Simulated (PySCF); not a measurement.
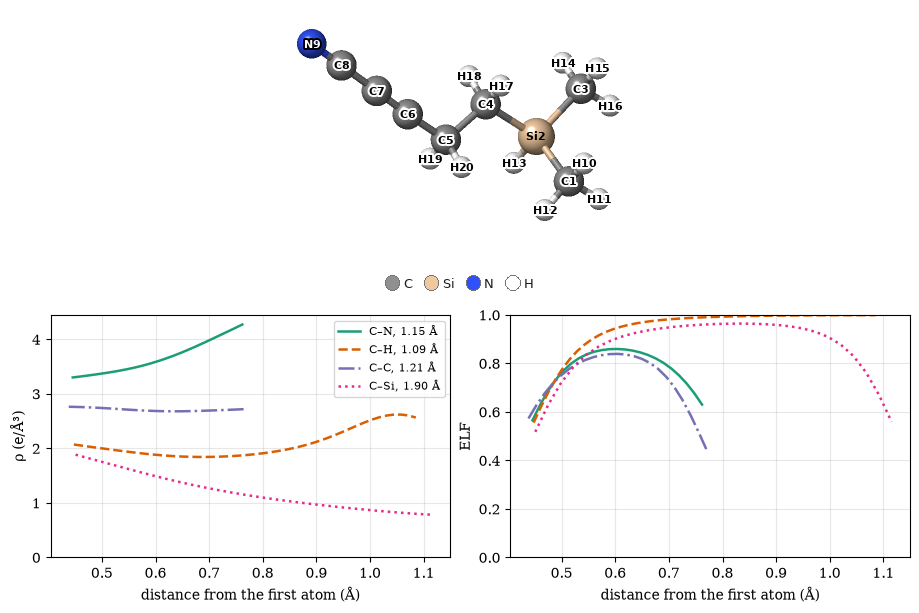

Figure. C7H11NSi (SMILES C[SiH](C)CCC#CC#N). Electron density and ELF along straight lines between neighbouring atoms. The curves leave out the atomic cores. The structure is drawn too.

Geometry: GFN2-xTB.

Level of theory: PySCF 2.14.0, PBE0/pcSseg-1, SCF density, gas phase, non-relativistic.

```tsv
atom	x (Å)	y (Å)	z (Å)
C	-1.4102	-1.0805	-1.7263
Si	-1.5363	-0.0531	-0.1298
C	-2.4774	1.5629	-0.4575
C	0.2221	0.3751	0.4925
C	1.0233	-0.8720	0.8840
C	2.3253	-0.5147	1.3811
C	3.4043	-0.1551	1.7905
C	4.6248	0.2274	2.2541
N	5.6558	0.5539	2.6450
H	-0.8572	-0.5528	-2.4991
H	-2.3961	-1.2990	-2.1251
H	-0.9131	-2.0316	-1.5589
H	-2.2161	-0.8409	0.9159
H	-2.5576	2.1632	0.4434
H	-1.9847	2.1682	-1.2131
H	-3.4849	1.3601	-0.8068
H	0.7758	0.9206	-0.2741
H	0.1603	1.0386	1.3566
H	0.4919	-1.4326	1.6585
H	1.1447	-1.5271	0.0169
```

Q: What can be read from the curves?

A: C–N (1.15 Å): ρ at the midpoint is about 3.5 e/Å³; the ELF peaks at about 0.85 between the atoms; a multiple bond.
C–H (1.09 Å): the density is about 1.9 e/Å³ at the midpoint; the ELF climbs to about 1 towards the hydrogen, as it does in any bond to H; a covalent bond by its length.
C–C (1.21 Å): ρ is about 2.7 e/Å³ halfway; the ELF peaks at about 0.85 between the atoms: a multiple bond.
C–Si (1.90 Å): the density is about 0.92 e/Å³ at the midpoint; the ELF peaks at about 0.95 between the atoms (a shared electron pair).

Run time: the PBE0/pcSseg-1 NMR shielding run behind this (20 atoms in its input) took 92 s of wall time on one thread of Arm Neoverse N1, with a peak memory of 1 GiB. The host was shared, so the time is rough.
